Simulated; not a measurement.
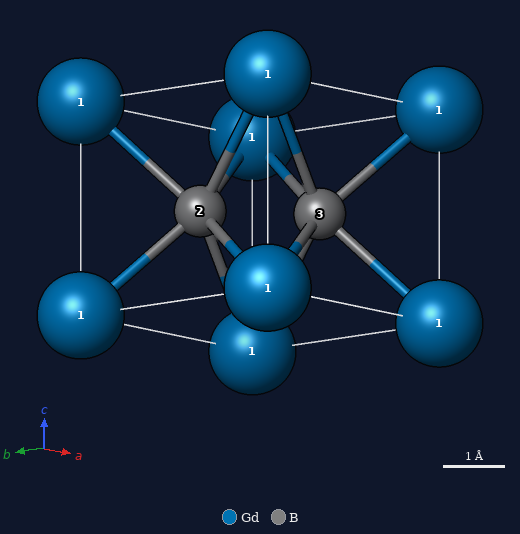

**Figure 1.** The input geometry (ball-and-stick view of the cell of the calculation, seen at an oblique angle; atoms are numbered from 1 in the order of the input).

# Run report: GdB$_{2}$, single-point calculation

The run: single-point calculation of GdB$_{2}$ (P6/mmm, 3 atoms in the cell). Method and program: DFT LDA+U, scalar-relativistic, plane waves, PAW, Ueff = 6 eV on Gd f, spin-polarised.

It belongs to a series of runs on one base structure; here: coarse mesh, to find the state of the open shells. Figures and captions count atoms from 1; the log counts them from 0 in places.

### Input file
```yaml
crystal:
  lattice:
    - [3.4184504799, 0.0, 0.0]
    - [-1.7092252399, 2.9604649571, 0.0]
    - [0.0, 0.0, 3.7013684946]
  atoms:
    - { symbol: Gd, position: [0.0, 0.0, 0.0], spin: 7.0 }
    - { symbol: B, position: [0.3333333333, 0.6666666667, 0.5] }
    - { symbol: B, position: [0.6666666667, 0.3333333333, 0.5] }
basis:
  ecutwfc: 420
  ecutrho_ratio: 4
kpoints:
  mp_grid: { grid: [5, 5, 4] }
hamiltonian:
  xc: lda
  hubbard: { sites: [{ species: Gd, l: f, u_eff: 6.0 }] }
scf:
  occupations: { method: gaussian, width: 0.05 }
output:
  forces: true
  stress: true
  eigenvalues: true
  populations: true
  hubbard: { sites: [{ species: Gd, l: f }] }
magnetization:
  spin_polarized: true
```

Hardware: 4 threads of Intel Xeon (Sapphire Rapids), 64 GiB of memory available, shared host.

Command:
```bash
dft run input.yaml --threads 4 --pin off --max-ram 9216MiB --backend cpu --events-out ev --progress --plain --runs-dir out
```

### What the program printed
```
Gd: projections on atomic orbitals take those of the free atom [Kr 4d10] 4f7 5s2 5p6 5d1 6s2, of charge +0.00 (hamiltonian.pseudopotentials.projection_atoms); the dataset's partial waves leave at most 2.5e-4 of an orbital's norm unspanned inside its sphere
B: projections on atomic orbitals take those of the free atom [He] 2s2 2p1, of charge +0.00 (hamiltonian.pseudopotentials.projection_atoms); the dataset's partial waves leave at most 3.0e-9 of an orbital's norm unspanned inside its sphere
Engine: dft, x86_64-unknown-linux-gnu
Pseudopotentials: kind: paw
Pseudopotential: Gd, paw, valence charge 18, recommended cutoff 420 eV (normal), Gd.paw
Pseudopotential: B, paw, valence charge 3, recommended cutoff 420 eV (normal), B.paw
Functional definition: SPW92
  exchange = slater_x
  correlation = pw_c
Crystal: 3 atoms, lattice volume = 37.459 Å³
Basis set: ecut = 420 eV, 733 PW (Γ)
Bands: 20, of which v1, the nominal top of the filled ones, is band 12 counted from 1 (11 counted from 0)
Symmetry: 24 space group operations
Space group: P6/mmm (ITA 191), of the structure as read, at distance tolerance 3.3e-5 Å
Magnetic group: BNS 191.233 (UNI 1463), of the structure as read, at distance tolerance 3.3e-5 Å
k-points: 15 of 100
Non-local potential: Gd, projectors of the file, l = 0: 3, l = 1: 2, l = 2: 2, l = 3: 3
Non-local potential: B, projectors of the file, l = 0: 2, l = 1: 2, l = 2: 1
PAW form: soft (Blöchl's): semilocal exchange-correlation on the pseudo side does not see the compensation charge
PAW frozen core: Gd, regenerated for the run's functional, and the local potential with it (the file was generated under x = pbe(κ = 0.804, μ = 0.2195149727645171), c = pbe(β = 0.06672455060314922))
PAW frozen core: B, regenerated for the run's functional, and the local potential with it (the file was generated under x = pbe(κ = 0.804, μ = 0.2195149727645171), c = pbe(β = 0.06672455060314922))
PAW one-centre angular grid: Gd, 590 points (default); XC on 64 Gauss nodes
PAW one-centre angular grid: B, 110 points (default); XC on 64 Gauss nodes
Initial density: superposition of atomic densities (chi_scale 0.1, normalization cell, long waves kept (reshape's long-wave potential 0.00 eV rms))
Starting moments: Σ|m| = 7 μB on 1 of 3 sites
Initial wavefunctions: pseudopotential atomic-orbital guess
Functional: x = slater, c = lda
SCF iter   1: F=—  HF=-9427.269644 eV  |F-HF|=—  |Δ(HF+E_count)|=         —  Δρ=6.59e-2 (↑2.19e-2 ↓6.59e-2)  dr2=3.29e0  dr2_m=2.85e-1  M=7.067 μB ∫|m|=7.126 μB  β_m=0.30  ethr=3.10e-3  ⟨swp⟩=5.8  Hψ=2728  notcnv=0
Mixer restart at iter 1: flushing history
preconditioner: auto → none  [metal: Δε(μ)=0.048 eV  Ē_g=13.447 eV  σ=0.050 eV  W_gap=0.48  n_scr=8 (ndim 8)  ℏωp=28.5 eV  f_vac=0.000  D(μ)=1.89/eV (n_scr^D=20)  sad-step TF]
SCF iter   2: F=—  HF=-9427.485024 eV  |F-HF|=—  |Δ(HF+E_count)|=   2.15e-1  Δρ=4.85e-2 (↑1.68e-2 ↓4.85e-2)  dr2=1.64e0  dr2_m=1.99e-1  M=7.066 μB ∫|m|=7.139 μB  β_m=0.65  ethr=3.10e-3  ⟨swp⟩=2.5  Hψ=1286  notcnv=0  defer=37
SCF iter   3: F=—  HF=-9427.662606 eV  |F-HF|=—  |Δ(HF+E_count)|=   1.78e-1  Δρ=1.22e-2 (↑1.22e-2 ↓7.11e-3)  dr2=1.04e-1  dr2_m=3.38e-3  M=7.142 μB ∫|m|=7.244 μB  β_m=0.56  ethr=3.10e-3  ⟨swp⟩=3.8  Hψ=1401  notcnv=0  defer=37
SCF iter   4: F=—  HF=-9427.598718 eV  |F-HF|=—  |Δ(HF+E_count)|=   6.39e-2  Δρ=1.95e-3 (↑1.95e-3 ↓1.71e-3)  dr2=1.84e-3  dr2_m=3.96e-4  M=7.143 μB ∫|m|=7.249 μB  β_m=0.69  ethr=4.33e-4  ⟨swp⟩=2.8  Hψ=1519  notcnv=0  defer=49
SCF iter   5: F=—  HF=-9427.601996 eV  |F-HF|=—  |Δ(HF+E_count)|=   3.28e-3  Δρ=7.72e-4 (↑7.72e-4 ↓4.55e-4)  dr2=8.96e-5  dr2_m=9.83e-5  M=7.148 μB ∫|m|=7.256 μB  β_m=0.84  ethr=7.66e-6  ⟨swp⟩=2.1  Hψ=1204  notcnv=0  defer=50
SCF iter   6: F=—  HF=-9427.602401 eV  |F-HF|=—  |Δ(HF+E_count)|=   4.05e-4  Δρ=1.33e-4 (↑1.33e-4 ↓1.23e-4)  dr2=2.27e-5  dr2_m=1.17e-6  M=7.152 μB ∫|m|=7.260 μB  β_m=0.80  ethr=3.73e-7  ⟨swp⟩=2.0  Hψ=966  notcnv=0  defer=50
SCF iter   7: F=—  HF=-9427.602394 eV  |F-HF|=—  |Δ(HF+E_count)|=   6.42e-6  Δρ=3.32e-5 (↑2.47e-5 ↓3.32e-5)  dr2=8.38e-7  dr2_m=1.39e-7  M=7.152 μB ∫|m|=7.260 μB  β_m=0.79  ethr=9.44e-8  ⟨swp⟩=2.2  Hψ=883  notcnv=0  defer=50
SCF iter   8: F=—  HF=-9427.602395 eV  |F-HF|=—  |Δ(HF+E_count)|=   3.42e-7  Δρ=1.07e-5 (↑1.00e-5 ↓1.07e-5)  dr2=1.03e-8  dr2_m=3.40e-8  M=7.152 μB ∫|m|=7.260 μB  β_m=0.89  ethr=3.49e-9  ⟨swp⟩=2.2  Hψ=954  notcnv=0  defer=50
SCF iter   9: F=-9427.602395 eV  HF=-9427.602395 eV  |F-HF|=9.97e-10  |Δ(HF+E_count)|=   7.50e-8  Δρ=3.04e-6 (↑2.45e-6 ↓3.04e-6)  dr2=2.92e-9  dr2_m=2.09e-9  M=7.152 μB ∫|m|=7.260 μB  ethr=4.31e-11  ⟨swp⟩=6.6  Hψ=2717  notcnv=0
SCF 1 converged in 9 iterations: F = -9427.602395 eV  dr2 = 2.92e-9
  greatest PAW one-centre occupation: 0.998 electrons in one spin orbital (limit 2), on the Gd atom at site 0 (counted from 0), in its partial waves of l = 0
```

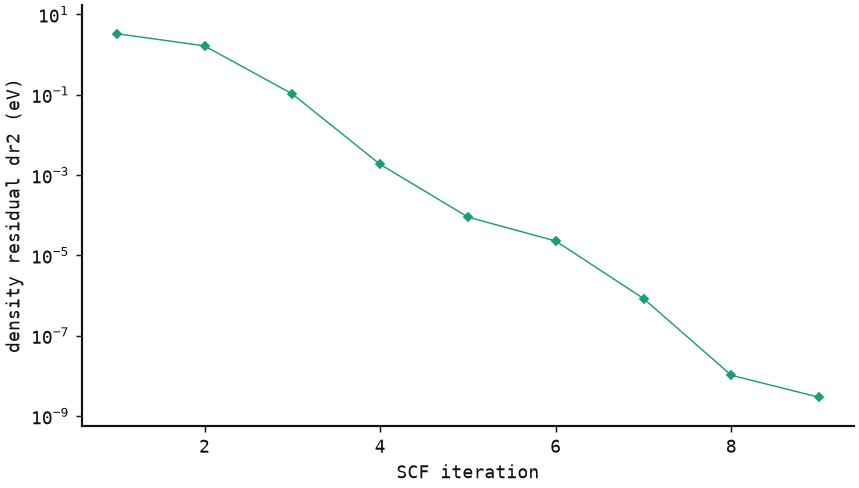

**Figure 2.** Convergence of the self-consistent field: density residual dr2 against the SCF iteration. The residual falls at every step.

```
the search or the solves at the SCF's close may have found levels that the self-consistency loop had missed (the run counts none). By its estimate they hold under 1e-12 electrons; where the run keeps them, the occupations were computed again with them
SCF converged after 9 iterations
Magnetization: 7.1524 μB (15.5762 up, 8.4238 down)
Absolute magnetization: 7.2600 μB (∫|ρ↑−ρ↓|, with the PAW one-centre terms)
Spin contamination: 0.0277 ħ² per cell (⟨S²⟩ above its minimum at these occupations)
Per-site moments (μB) at R_I (Å): [(6.998973519260296, 1.1160621891643268), (-0.020286976625024725, 0.8141278632124695), (-0.02028697662502456, 0.8141278632124695)]
Free energy (F): -9427.602395 eV
Harris-Foulkes:  -9427.602395 eV  (|F-HF|=9.97e-10)
Internal energy: -9427.600306 eV  (E = F + TS)
E sigma→0 (E₀):  -9427.601351 eV
Entropy (-TS):   -0.002088 eV (-0.696 meV/atom)
Fermi energy:    13.848343 eV
--- Per-component energies (eV) ---
  E_band       = 48.709929
  E_kinetic    = 504.264083
  E_local      = -1923.975612  (includes V_loc(G=0)·N_el)
  E_nonlocal   = 312.448180
  E_hartree    = 810.164988
  E_xc         = -298.194070
  E_vxc        = -332.356172  (∫ρ·V_xc dr)
  E_hubbard    = 0.123227  (on-site DFT+U / exact-exchange correction)
  E_vhub       = -20.789918  (the Hubbard potential's part of the band-sum identity)
  E_paw        = -6387.707988  (= ΣΔE_a)
  E_vpaw       = -111.212625  (= ΣTr[D̂ρ^β])
  E_aug_tail   = -0.000006  (compensation charges beyond the density's cutoff)
  E_ewald      = -2446.093810
  E_core_change = 1.370702  (= ΣΔE_core)
  E_smearing   = -0.002088  (= −TS)
  E_closure    = -0.000000  (closes the sum)
  Σ components = -9427.602395   (vs F -9427.602395, Δ=0.00e0)
--- Forces (eV/Å), atoms counted from 1 ---
  atom   1  Gd     0.00000000     0.00000000     0.00000000
  atom   2  B     -0.00000000    -0.00000000     0.00000000
  atom   3  B      0.00000000     0.00000000    -0.00000000
  max |Σ_I F_I| component: 1.85e-17 eV/Å
--- Stress (GPa, compression-positive) ---
      -14.978023       0.000000       0.000000
        0.000000     -14.978023       0.000000
        0.000000       0.000000       7.672447
  P = ⅓ Tr σ = -7.4279 GPa (-74.279 kbar)
--- Band table (eV; the first three rows and the last of 30) ---
  k-point 0 ↑: bands = ["-29.8865", "-7.3783", "-6.9352", "-6.9352", "3.4560", "7.2950", "7.3770", "7.4416", "7.4416", "7.4478", "7.4478", "7.5670", "12.5414", "12.5414", "13.0642", "13.5149", "18.2085", "19.3768", "19.3768", "19.5671"]
  k-point 1 ↑: bands = ["-29.8769", "-7.6393", "-6.9164", "-6.9164", "4.3501", "7.3005", "7.3522", "7.4042", "7.4042", "7.4793", "7.4793", "7.5672", "10.6511", "13.1208", "13.1208", "15.8530", "16.6163", "16.6163", "18.0501", "18.0501"]
  k-point 2 ↑: bands = ["-29.8673", "-7.8814", "-6.8974", "-6.8974", "5.5837", "7.3058", "7.3690", "7.3690", "7.4064", "7.5129", "7.5129", "7.5673", "8.8324", "14.1031", "14.1031", "15.5726", "15.5726", "16.3623", "16.3623", "17.8609"]
  k-point 14 ↓: bands = ["-26.8223", "-5.6831", "-5.4792", "-5.1749", "6.3067", "7.9503", "11.2974", "12.7193", "13.8056", "18.0300", "18.2349", "18.3667", "18.4086", "18.4576", "18.4580", "18.5826", "20.4829", "21.2548", "22.6968", "22.9238"]
Occupation matrices written to [file]
--- Löwdin populations: 3 sites ---
  site symbol       q [e]    m [muB]
     0     Gd     17.4771     7.1951
     1      B      3.2509    -0.0202
     2      B      3.2509    -0.0202
  spilling = 0.000878 (of n_electrons = 24.000000)
--- Occupation matrices: 1 shell (run DFT+U table (all-electron-ortho-atomic); ε = 1.54e-4) ---
  Gd0 f_4F: site group D6h (6/mmm)
  Gd0 f_4F up     Tr n = 6.9854  λ = 0.997 0.997 0.998 0.998 0.998 0.999 0.999  [2× z(x2-y2) 0.50 E2u(1.00) | y(3x2-y2) 1.00 B2u(1.00) | 2× xz2 0.50 E1u(1.00) | 2× z3 0.50 A2u(0.50)]
  Gd0 f_4F dn     Tr n = 0.0267  λ = 0.002 0.002 0.004 0.004 0.004 0.006 0.006  [x(x2-3y2) 1.00 B1u(1.00) | y(3x2-y2) 1.00 B2u(1.00) | 2× xz2 0.50 E1u(1.00) | z3 1.00 A2u(1.00) | 2× z(x2-y2) 0.50 E2u(1.00)]
  Tr n, λ and their labels are of the run-group-symmetrised matrices; stabiliser: 24 of 48 elements of G0×{1,Θ} (closed), max defect 5.5e-15 at τ = 3.3e-5
```

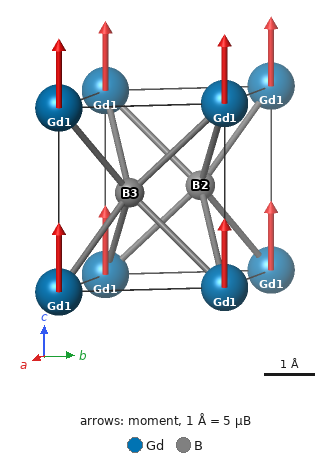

**Figure 3.** Magnetic moments of the sites as red arrows (ball-and-stick view of the cell of the calculation, seen slightly off an axis; atoms are numbered from 1 in the order of the input); small moments hardly show. The run is collinear, so the axis drawn is arbitrary. Site moments: Gd1 (7.00 μB). They are counted near the atoms and needn't add up to the moment of the cell.

### Results in brief

- outcome: converged
- space group (tolerance 0.01 Å): P6/mmm (191)
- electrons treated: 24
- free energy: −9427.6024 eV
- Fermi energy: 13.848 eV
- gap on the k-point mesh: none (metallic)
- net moment of the cell: 7.15 μB
- integrated absolute moment: 7.26 μB
- pressure: −7.43 GPa
- largest force (length of the vector): under 0.001 eV/Å
- wall time: 1.5 s (CPU time 3.9 s)
- peak memory: 0.42 GiB

### Notes

DFT+U on an f shell has many self-consistent states, and spin–orbit coupling is left out here.
